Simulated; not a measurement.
# Electron bands of 1T-ZnBr₂ 5 layers

1T-ZnBr₂ 5 layers, with a = 3.744 Å in the plane. The plot shows bands calculated with the PBE functional (a plane-wave cutoff of 420 eV and 18 × 18 × 1 k-points). Zero is the top of the valence band.

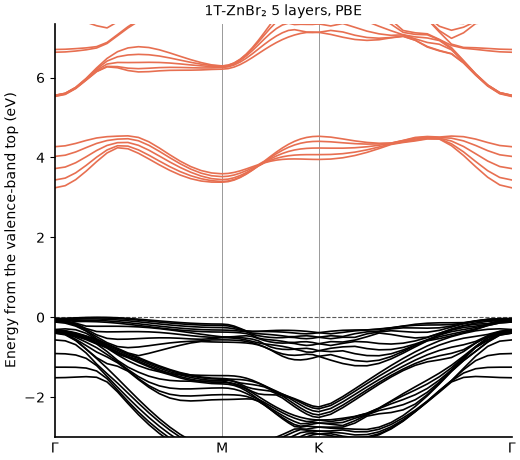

**Where on the path is the highest filled state?** Between Γ and M (about 25 % of the way from Γ).

**Where does the lowest empty state lie?** At Γ.

**Is the gap on this path direct, and how large is it?** Indirect, 3.24 eV; the smallest vertical gap is 3.27 eV.

PBE as a rule gives too small a gap, so the measured one is probably larger. The run leaves out spin–orbit coupling, which splits some of these bands by up to a few tenths of an eV.

Measured cost: 3.5 min on 4 threads of Arm Neoverse N1, shared host (SCF, bands and DOS, PBE-D3(BJ), ZnBr2, 15 atoms, k-mesh 18×18×1, cutoff 420 eV).
